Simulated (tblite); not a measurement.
# Geometry relaxation of C6H11FO2Si (part 1 of 3)

C6H11FO2Si, computed with GFN2-xTB geometry optimisation, gas phase (tblite 0.8.0).

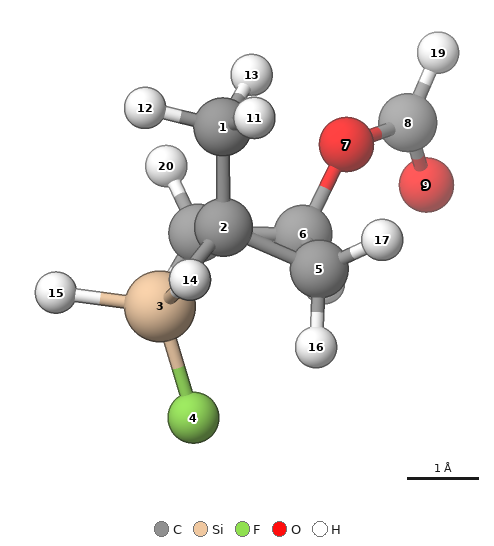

*The input geometry (ball-and-stick view, seen at a tilt; atoms are numbered from 1 in the order of the input).*

Bond lengths as drawn: C–C 1.49 to 1.52 Å, C–H 1.08 to 1.13 Å, C–O 1.27 to 1.42 Å, C–Si 1.83 Å, F–Si 1.67 Å and H–Si 1.48 Å.

The input:
```
{"job": {"kind": "relax", "xc": "GFN2-xTB", "basis": "xTB"}, "charge": 0, "multiplicity": 1}
C     -0.904600     1.415900     0.713300
C     -0.860900     0.017700     0.185600
Si    -2.522900    -0.757100     0.169800
F     -2.317100    -2.411300     0.049300
C      0.142800    -0.915900     0.825300
C      1.130400    -0.472500    -0.240000
O      1.927900     0.579400     0.269800
C      3.318700     0.590200     0.214200
O      3.932500    -0.379200    -0.324000
C     -0.064000    -0.057900    -1.075400
H     -1.321100     1.485700     1.741700
H     -1.639000     1.961000     0.045100
H      0.040000     1.973200     0.620800
H     -3.159500    -0.416500     1.464900
H     -3.349200    -0.199900    -0.930000
H     -0.142000    -1.967000     0.644800
H      0.436500    -0.716000     1.870700
H      1.757600    -1.265600    -0.681800
H      3.848900     1.429200     0.630400
H      0.135800     0.943200    -1.520500
H     -0.399800    -0.819600    -1.792400
```

The first line tells a small driver script what to run in tblite; the rest is the geometry in Å.

Run as:
```bash
OMP_NUM_THREADS=1 python <driver script> task.json out
```

Log:
```
step      E/eV     max force
  0    -899.91047    5.813
  1    -900.32497    5.988
  2    -900.55853    1.763
  3    -900.63991    0.913
  4    -900.73972    0.618
  5    -900.78649    0.663
  6    -900.82852    0.299
  7    -900.84428    0.296
  8    -900.85709    0.228
  9    -900.86743    0.249
 10    -900.87875    0.212
 11    -900.88865    0.200
 12    -900.89674    0.233
 13    -900.90361    0.183
 14    -900.91005    0.175
 15    -900.91532    0.141
 16    -900.91954    0.166
 17    -900.92334    0.144
 18    -900.92723    0.157
 19    -900.93122    0.130
 20    -900.93486    0.143
 21    -900.93797    0.156
 22    -900.94070    0.114
 23    -900.94298    0.110
 24    -900.94481    0.092
 25    -900.94669    0.094
 26    -900.94905    0.132
 27    -900.95173    0.134
 28    -900.95394    0.091
 29    -900.95541    0.084
 30    -900.95663    0.078
 31    -900.95823    0.108
 32    -900.96046    0.133
 33    -900.96304    0.122
 34    -900.96549    0.109
 35    -900.96771    0.107
 36    -900.96985    0.108
 37    -900.97174    0.104
 38    -900.97307    0.078
 39    -900.97398    0.071
 40    -900.97472    0.061
 41    -900.97544    0.061
 42    -900.97607    0.064
 43    -900.97652    0.051
 44    -900.97684    0.036
 45    -900.97714    0.042
 46    -900.97750    0.061
 47    -900.97797    0.062
 48    -900.97855    0.056
 49    -900.97917    0.052
 50    -900.97971    0.052
 51    -900.98014    0.077
 52    -900.98052    0.043
 53    -900.98094    0.050
 54    -900.98148    0.061
 55    -900.98220    0.051
 56    -900.98308    0.067
 57    -900.98422    0.069
 58    -900.98554    0.079
 59    -900.98682    0.089
 60    -900.98788    0.078
 61    -900.98877    0.059
 62    -900.98962    0.057
 63    -900.99047    0.070
 64    -900.99128    0.054
 65    -900.99198    0.054
 66    -900.99260    0.060
 67    -900.99321    0.064
 68    -900.99400    0.066
 69    -900.99496    0.071
 70    -900.99575    0.068
 71    -900.99662    0.061
 72    -900.99763    0.074
 73    -900.99853    0.066
 74    -900.99886    0.081
 75    -900.99935    0.057
 76    -900.99962    0.031
 77    -900.99982    0.029
 78    -901.00020    0.030
 79    -901.00042    0.040
 80    -901.00065    0.038
 81    -901.00085    0.031
 82    -901.00105    0.029
 83    -901.00123    0.029
 84    -901.00141    0.038
 85    -901.00162    0.048
 86    -901.00184    0.038
 87    -901.00207    0.035
 88    -901.00232    0.032
 89    -901.00235    0.063
 90    -901.00270    0.028
 91    -901.00284    0.027
 92    -901.00315    0.033
 93    -901.00334    0.036
 94    -901.00362    0.047
 95    -901.00390    0.040
 96    -901.00422    0.062
 97    -901.00456    0.054
 98    -901.00485    0.088
 99    -901.00522    0.054
100    -901.00553    0.047
101    -901.00578    0.046
102    -901.00599    0.033
103    -901.00618    0.044
104    -901.00632    0.029
105    -901.00649    0.030
106    -901.00677    0.035
107    -901.00708    0.037
108    -901.00725    0.045
109    -901.00733    0.053
110    -901.00756    0.037
111    -901.00781    0.033
112    -901.00839    0.037
113    -901.00895    0.063
114    -901.00952    0.080
115    -901.00981    0.038
116    -901.01011    0.032
117    -901.01031    0.029
118    -901.01053    0.030
119    -901.01074    0.049
120    -901.01098    0.042
121    -901.01128    0.034
122    -901.01157    0.036
123    -901.01181    0.038
124    -901.01207    0.048
125    -901.01234    0.053
126    -901.01267    0.039
127    -901.01308    0.044
128    -901.01353    0.039
129    -901.01398    0.041
130    -901.01438    0.057
131    -901.01470    0.057
132    -901.01500    0.060
133    -901.01531    0.046
134    -901.01566    0.056
135    -901.01601    0.041
136    -901.01635    0.037
137    -901.01664    0.028
138    -901.01697    0.038
139    -901.01730    0.056
140    -901.01759    0.052
141    -901.01780    0.043
142    -901.01801    0.033
143    -901.01827    0.035
144    -901.01857    0.038
145    -901.01877    0.038
146    -901.01895    0.035
147    -901.01908    0.027
148    -901.01920    0.024
149    -901.01930    0.026
150    -901.01941    0.028
151    -901.01953    0.030
152    -901.01965    0.029
153    -901.01976    0.024
154    -901.01984    0.020
155    -901.01990    0.019
156    -901.01994    0.021
157    -901.01998    0.015
158    -901.02000    0.013
159    -901.02002    0.009
```

Trajectory as extended XYZ (Å, eV, eV/Å), 23 of the 160 frames kept, from step=0 to step=159:
```
21
Properties=species:S:1:pos:R:3:forces:R:3 step=0 energy=-899.91047
C    -0.9046    1.4159    0.7133   -1.1380   1.5960  -0.1960
C    -0.8609    0.0177    0.1856   -0.6840  -0.1710   0.6650
Si   -2.5229   -0.7571    0.1698   -1.9670  -0.9320   0.0940
F    -2.3171   -2.4113    0.0493   -0.3740   1.4930   0.0070
C     0.1428   -0.9159    0.8253    0.6750  -0.4930   1.0310
C     1.1304   -0.4725   -0.2400    1.4160  -1.5940  -0.1160
O     1.9279    0.5794    0.2698    2.4030   1.3340   0.0820
C     3.3187    0.5902    0.2142   -0.5460  -5.1090  -2.7180
O     3.9325   -0.3792   -0.3240   -1.8920   3.5760   1.9610
C    -0.0640   -0.0579   -1.0754    1.0310   1.6070  -1.4040
H    -1.3211    1.4857    1.7417    0.5260  -0.0890  -0.6220
H    -1.6390    1.9610    0.0451    0.6520  -0.2670   0.7360
H     0.0400    1.9732    0.6208   -0.2670  -0.4750   0.3280
H    -3.1595   -0.4165    1.4649    0.0850  -0.4590  -0.3450
H    -3.3492   -0.1999   -0.9300    0.2560  -0.4990   0.2270
H    -0.1420   -1.9670    0.6448    0.3520   0.4240   0.4890
H     0.4365   -0.7160    1.8707   -0.1590  -0.2880  -0.4310
H     1.7576   -1.2656   -0.6818    0.1950   0.2630   0.1760
H     3.8489    1.4292    0.6304   -0.4640   0.3850   0.2530
H     0.1358    0.9432   -1.5205   -0.4570  -0.7360  -0.3540
H    -0.3998   -0.8196   -1.7924    0.3580   0.4350   0.1350
21
Properties=species:S:1:pos:R:3:forces:R:3 step=7 energy=-900.84428
C    -0.9465    1.4424    0.7066    0.0810   0.1250   0.1340
C    -0.8763    0.0125    0.1905    0.0450   0.1130   0.0170
Si   -2.6122   -0.7323    0.1808    0.0140  -0.0210  -0.0410
F    -2.3905   -2.3241    0.0351   -0.1920   0.0520  -0.0420
C     0.1838   -0.9013    0.8501    0.0240   0.0040  -0.0050
C     1.1887   -0.4932   -0.2356   -0.1800  -0.0050  -0.0460
O     1.9858    0.5995    0.2225   -0.0080  -0.0480  -0.0430
C     3.2927    0.5000    0.1521    0.0710   0.0580   0.0140
O     3.9412   -0.3856   -0.3214   -0.0160   0.0130   0.0360
C     0.0003   -0.0054   -1.0799   -0.0720  -0.1140  -0.1120
H    -1.2921    1.4939    1.7347   -0.0950  -0.0640   0.0560
H    -1.6395    2.0079    0.0788    0.0990  -0.0100   0.1260
H     0.0269    1.9212    0.6633    0.0770   0.0100  -0.0050
H    -3.2078   -0.4932    1.4863   -0.1180  -0.1430  -0.0360
H    -3.3745   -0.2677   -0.9629   -0.1010  -0.1020  -0.0430
H    -0.0859   -1.9478    0.7272    0.0420  -0.0460   0.0590
H     0.4519   -0.7332    1.8892    0.0930   0.2100  -0.0180
H     1.8420   -1.2641   -0.6640   -0.0860   0.1050   0.0880
H     3.7111    1.4062    0.6240    0.1630   0.0220  -0.0470
H     0.1114    0.9382   -1.6071    0.1160   0.0720   0.0890
H    -0.3194   -0.7572   -1.7888    0.0420  -0.2300  -0.1810
21
Properties=species:S:1:pos:R:3:forces:R:3 step=14 energy=-900.91005
C    -0.9239    1.4426    0.7337   -0.0530   0.0350  -0.0060
C    -0.8859    0.0161    0.1815    0.0950   0.0600   0.0090
Si   -2.6413   -0.7178    0.1666    0.1300  -0.1020  -0.0580
F    -2.4870   -2.3127    0.0039    0.0300  -0.1200  -0.0470
C     0.1879   -0.8758    0.8560    0.0550   0.0080   0.0460
C     1.1836   -0.4853   -0.2405   -0.0670  -0.0520  -0.0400
O     1.9897    0.6176    0.1940    0.0430  -0.1000  -0.0490
C     3.2992    0.5027    0.1398    0.0050   0.0410  -0.0120
O     3.9432   -0.3979   -0.3094   -0.0290  -0.0940  -0.0070
C    -0.0034   -0.0218   -1.0962    0.0130   0.0570  -0.0110
H    -1.2956    1.4673    1.7571    0.0760  -0.0850  -0.0030
H    -1.6041    2.0445    0.1313    0.0330   0.0090  -0.0240
H     0.0578    1.9150    0.7044   -0.0480  -0.1420   0.0540
H    -3.2743   -0.5730    1.4644   -0.0650   0.0490   0.0470
H    -3.4237   -0.3240   -0.9865   -0.0640   0.0940  -0.0780
H    -0.0567   -1.9344    0.7899   -0.0100   0.0190   0.0550
H     0.4921   -0.6370    1.8708   -0.0550   0.1030   0.0600
H     1.8375   -1.2637   -0.6477   -0.0420   0.0580   0.0330
H     3.7396    1.4060    0.5928    0.0500   0.0980  -0.0090
H     0.1412    0.9304   -1.6004   -0.0430   0.0320  -0.0340
H    -0.2847   -0.7818   -1.8240   -0.0540   0.0290   0.0730
21
Properties=species:S:1:pos:R:3:forces:R:3 step=22 energy=-900.94070
C    -0.9241    1.4278    0.7548   -0.0130  -0.0170  -0.0030
C    -0.8949    0.0154    0.1767    0.0480   0.0090   0.0200
Si   -2.6405   -0.7513    0.1314    0.0620   0.0210  -0.0150
F    -2.5048   -2.3485   -0.0487    0.0720   0.0380  -0.0370
C     0.1916   -0.8381    0.8786    0.0240  -0.0180  -0.0070
C     1.1793   -0.4739   -0.2392   -0.0450  -0.0300  -0.0030
O     2.0061    0.6254    0.1662   -0.0010  -0.0440  -0.0470
C     3.3151    0.4950    0.1177   -0.0190   0.0140  -0.0140
O     3.9467   -0.4335   -0.2906   -0.0250  -0.0370   0.0100
C    -0.0091   -0.0097   -1.0975    0.0060  -0.0330   0.0410
H    -1.2893    1.4110    1.7808   -0.0310   0.0490  -0.0560
H    -1.5725    2.0696    0.1584    0.0160  -0.0230   0.0730
H     0.0799    1.8499    0.7517   -0.0750   0.0040   0.0310
H    -3.3092   -0.5958    1.4107   -0.0140  -0.0070   0.0820
H    -3.4382   -0.3134   -0.9981    0.0120   0.0330  -0.1030
H    -0.0366   -1.9019    0.8801    0.0260   0.0010   0.0170
H     0.4829   -0.5267    1.8807   -0.0140   0.0170  -0.0430
H     1.8218   -1.2655   -0.6391   -0.0630   0.0420   0.0310
H     3.7618    1.4168    0.5308    0.0480   0.0220  -0.0330
H     0.1298    0.9416   -1.6126   -0.0500  -0.0810   0.0620
H    -0.3047   -0.7772   -1.8113    0.0370   0.0400  -0.0060
21
Properties=species:S:1:pos:R:3:forces:R:3 step=29 energy=-900.95541
C    -0.9348    1.4170    0.7753   -0.0130   0.0080   0.0060
C    -0.9010    0.0073    0.1909    0.0030   0.0380  -0.0200
Si   -2.6427   -0.7498    0.1096    0.0530  -0.0010   0.0000
F    -2.4525   -2.3360   -0.1070   -0.0170  -0.0020  -0.0230
C     0.1965   -0.8249    0.9009   -0.0200   0.0480  -0.0130
C     1.1713   -0.4727   -0.2327   -0.0050   0.0000  -0.0160
O     2.0127    0.6296    0.1333   -0.0130   0.0040   0.0080
C     3.3208    0.4834    0.0910   -0.0430  -0.0170  -0.0040
O     3.9362   -0.4752   -0.2698    0.0170  -0.0230   0.0050
C    -0.0215   -0.0164   -1.0853   -0.0010   0.0260   0.0090
H    -1.3222    1.4013    1.7918   -0.0080  -0.0110   0.0170
H    -1.5690    2.0764    0.1859    0.0060  -0.0330  -0.0450
H     0.0722    1.8272    0.7954   -0.0280   0.0580   0.0190
H    -3.3129   -0.6145    1.3950   -0.0330  -0.0420  -0.0310
H    -3.4048   -0.2903   -1.0429    0.0280  -0.0160   0.0280
H    -0.0088   -1.8934    0.9431   -0.0020   0.0620   0.0000
H     0.4779   -0.4606    1.8866    0.0550  -0.0630   0.0080
H     1.7975   -1.2750   -0.6300    0.0060  -0.0070   0.0100
H     3.7838    1.4192    0.4568   -0.0010  -0.0290  -0.0510
H     0.0973    0.9395   -1.5923    0.0360  -0.0090   0.0260
H    -0.3050   -0.7751   -1.8138   -0.0200   0.0100   0.0670
21
Properties=species:S:1:pos:R:3:forces:R:3 step=36 energy=-900.96985
C    -0.9577    1.4284    0.8055   -0.0110  -0.0060  -0.0040
C    -0.8949    0.0243    0.2229   -0.0480  -0.0480  -0.0170
Si   -2.6214   -0.7564    0.0892   -0.0270  -0.0160  -0.0050
F    -2.4037   -2.3270   -0.1987    0.0050  -0.0310   0.0100
C     0.2116   -0.7925    0.9316   -0.0330  -0.0230   0.0370
C     1.1636   -0.4718   -0.2239    0.0570   0.0140   0.0000
O     2.0193    0.6303    0.0920    0.0380   0.0710   0.0280
C     3.3222    0.4537    0.0502    0.0120  -0.0120  -0.0210
O     3.9113   -0.5452   -0.2383    0.0460  -0.0260   0.0010
C    -0.0307   -0.0083   -1.0610   -0.0180   0.0200   0.0010
H    -1.3759    1.3912    1.8080   -0.0650   0.0810   0.0290
H    -1.5758    2.0713    0.1853   -0.0620   0.0580   0.0160
H     0.0378    1.8588    0.8668    0.0480   0.0310  -0.0230
H    -3.3476   -0.6831    1.3494    0.0030  -0.0350  -0.0390
H    -3.3435   -0.2747   -1.0808    0.0120   0.0090   0.0470
H     0.0055   -1.8558    1.0053   -0.0330  -0.0680  -0.0200
H     0.5235   -0.4191    1.9028    0.0170   0.0290   0.0580
H     1.7706   -1.2900   -0.6112    0.0610  -0.0570  -0.0460
H     3.8103    1.4058    0.3271    0.0110  -0.0180  -0.0050
H     0.0977    0.9477   -1.5635    0.0160  -0.0190  -0.0320
H    -0.3312   -0.7706   -1.7771   -0.0300   0.0470  -0.0160
```

The GFN2-xTB geometry optimisation behind this (21 atoms in its input) took 1.4 s of wall time on one thread of Arm Neoverse V1, with a peak memory of 0.18 GiB. The host was shared with other jobs.
